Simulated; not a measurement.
**C4H8O2: single-point calculation**

- system: C4H8O2
- method: SVWN5/6-31G*, RKS

The geometry comes from this level: PBE0-D4/def2-TZVP.

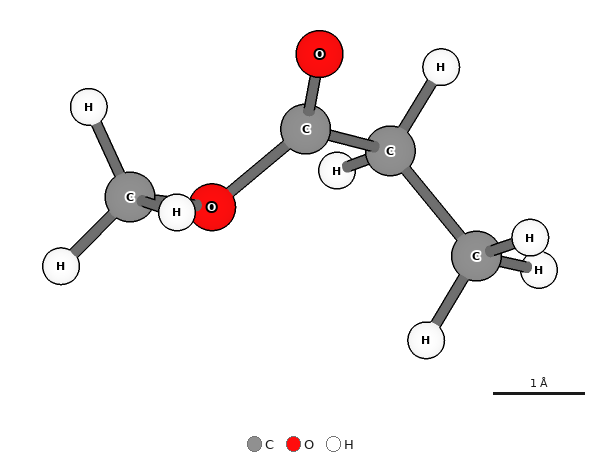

**Figure 1.** The structure as given in the input (ball-and-stick view, seen at a tilt). Bond lengths as drawn: C–C 1.50 to 1.53 Å, C–H 1.09 Å and C–O 1.20 to 1.42 Å.

Summary

| quantity | value |
| --- | --- |
| outcome | converged |
| total energy | −305.139327 hartree |
| basis functions | 100 |
| SCF solution under orbital rotations | stable |
| HOMO | −5.92 eV |
| LUMO | −0.58 eV |
| hardware | 1 thread of Arm Neoverse V1, 24 GiB of memory available, shared host |
| wall time | 6.9 s |
| peak memory | 0.3 GiB |

Input
```yaml
crystal:
  periodic: [false, false, false]
  atoms:
    - {symbol: C, position_ang: [-1.214090, -1.633170, -0.058440]}
    - {symbol: C, position_ang: [-0.279250, -0.963940, 0.944990]}
    - {symbol: C, position_ang: [0.026370, 0.447990, 0.533810]}
    - {symbol: O, position_ang: [-0.528030, 1.430010, 0.949350]}
    - {symbol: O, position_ang: [0.986550, 0.486970, -0.402400]}
    - {symbol: C, position_ang: [1.298800, 1.783760, -0.898420]}
    - {symbol: H, position_ang: [-2.152270, -1.081120, -0.143780]}
    - {symbol: H, position_ang: [-1.448550, -2.650380, 0.259820]}
    - {symbol: H, position_ang: [-0.754700, -1.684520, -1.047180]}
    - {symbol: H, position_ang: [0.654630, -1.525430, 1.018820]}
    - {symbol: H, position_ang: [-0.742880, -0.921330, 1.930860]}
    - {symbol: H, position_ang: [1.655140, 2.427890, -0.093300]}
    - {symbol: H, position_ang: [0.419600, 2.244500, -1.351260]}
    - {symbol: H, position_ang: [2.078680, 1.638770, -1.642860]}
basis:
  gaussian:
    orbitals: 6-31G_st_-spherical.json
accuracy: high
hamiltonian:
  xc: {name: SVWN5}
output:
  orbitals: {seedname: orbitals}
```

Run as:
```bash
dft run input.yaml --threads 1 --pin off --max-ram 3480MiB --events-out events.jsonl --progress --plain --runs-dir runs
```

Log
```
Functional definition: SVWN5
  name "SVWN5"
  exchange = slater_x
  correlation = vwn5_c
2506 factors; integrals over basis functions are off by at most 3.6e-9 eV
mean field evaluation 1: about -8291.5943 eV, gradient 7.3e1 eV
mean field evaluation 2: about -8275.0437 eV, gradient 1.1e2 eV
mean field evaluation 4: about -8303.1524 eV, gradient 8.2e0 eV
mean field evaluation 8: about -8303.2639 eV, gradient 3.0e-1 eV
mean field evaluation 16: about -8303.2641 eV, gradient 4.8e-5 eV
mean field -8303.26408388 eV, -305.1393269279 hartree, gradient 4.7e-8 eV, S^2 0.000000; 0 other end points of the search recorded, 0 dependent functions left out
reference -8303.26408633 eV, -305.1393270180 hartree; 24, 24 occupied and 76, 76 virtual orbitals, 2506 factors
Total energy: -8303.26408633 eV, -305.1393270180 hartree
```

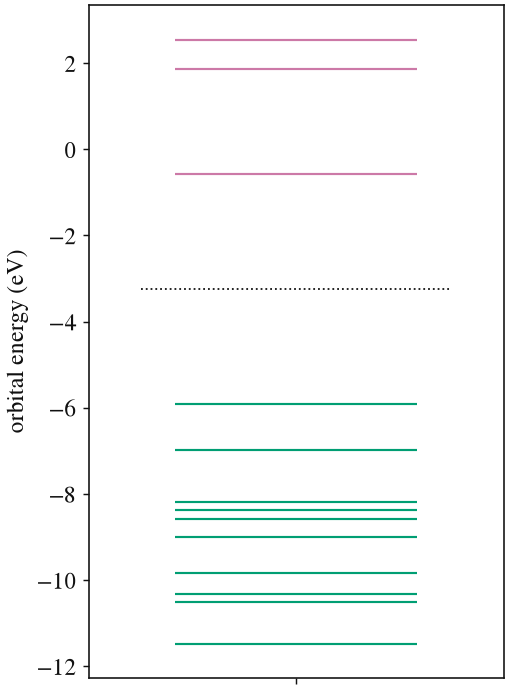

**Figure 2.** Orbital energies near the frontier; the dotted line parts filled from empty levels, and levels within 0.02 eV of each other stand side by side. Highest filled −5.92 eV, lowest empty −0.58 eV, 5.34 eV apart.
